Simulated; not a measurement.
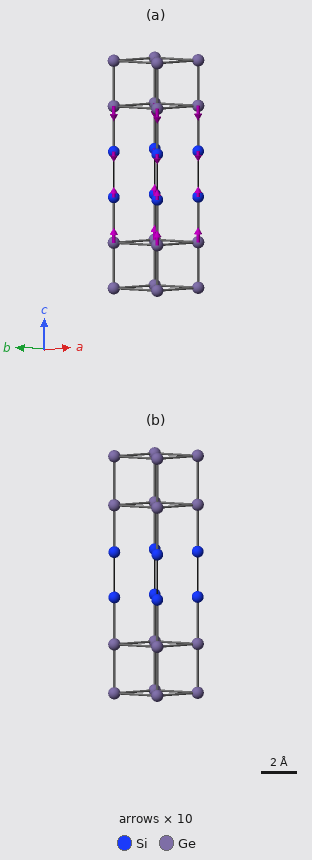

The structure of crystalline Si$_{2}$Ge$_{3}$ (a generated structure, set up in P6/mmm) (coarse preliminary run) before (top) and after (bottom) a relaxation, at one scale. The purple arrows give the displacements (the part carried along by the change of the cell is left out), magnified 10 times.

A ball-and-stick model of the cell of the calculation, seen from a free direction.

The calculation used DFT PBE, scalar-relativistic, plane waves, PAW.

Input
```yaml
crystal:
  lattice:
    - [2.78932614, 0.0, 0.0]
    - [-1.39466307, 2.41562729, 0.0]
    - [0.0, 0.0, 13.09669695]
  atoms:
    - { symbol: Si, position: [0.0, 0.0, 0.6] }
    - { symbol: Si, position: [0.0, 0.0, 0.4] }
    - { symbol: Ge, position: [0.0, 0.0, 0.8] }
    - { symbol: Ge, position: [0.0, 0.0, 0.0] }
    - { symbol: Ge, position: [0.0, 0.0, 0.2] }
basis:
  ecutwfc: 420
kpoints:
  mp_grid: { grid: [6, 6, 2] }
hamiltonian:
  xc: pbe
scf:
  occupations: { method: gaussian, width: 0.1 }
  lower_state_search: "off"
output:
  forces: true
  stress: true
  eigenvalues: true
relax:
  adjacent_minimum: "off"
  f_tol: 0.04
  max_steps: 70
  cell: { stress_tol: 0.4 }
```

Run as
```bash
dft run input.yaml --threads 1 --pin off --max-ram 2560MiB --backend cpu --events-out ev --progress --plain --runs-dir out
```

### What changed between the two?

Over 2 accepted moves (3 points after the start) the energy falls by 36.5 meV per atom. The largest force component goes from 0.45 to 0.027 eV/Å. Pressure: 1.88 GPa at the start and 0.12 GPa at the end. At 1 point the geometry stayed and the basis and grid were re-selected for the new cell (energy shift of 0.1 meV per atom at most each time). The largest moves relative to the cell, 0.087 Å, are those of Ge3 and Ge5. Ge5 goes along +c. Largest moves by element: Ge 0.087 Å, Si 0.060 Å. The drawn cell changes as follows: a = b 2.789 → 2.756 Å (−1.2 %), c 13.097 → 13.643 Å (+4.2 %); the volume changes by +1.7 %. Among the contacts that change: Ge3–Ge4 2.619 → 2.816 Å, Si1–Ge3 2.619 → 2.701 Å, Ge3–Ge3 2.789 → 2.756 Å. The space group stays P6/mmm (No. 191). Cost: 16 s on 1 thread of Intel(R) Xeon(R) Processor @ 2.70GHz, with other jobs on the host, peak memory 0.4 GiB.

Limits of the set-up: the k-point mesh may be coarse for a cell with partly filled bands.
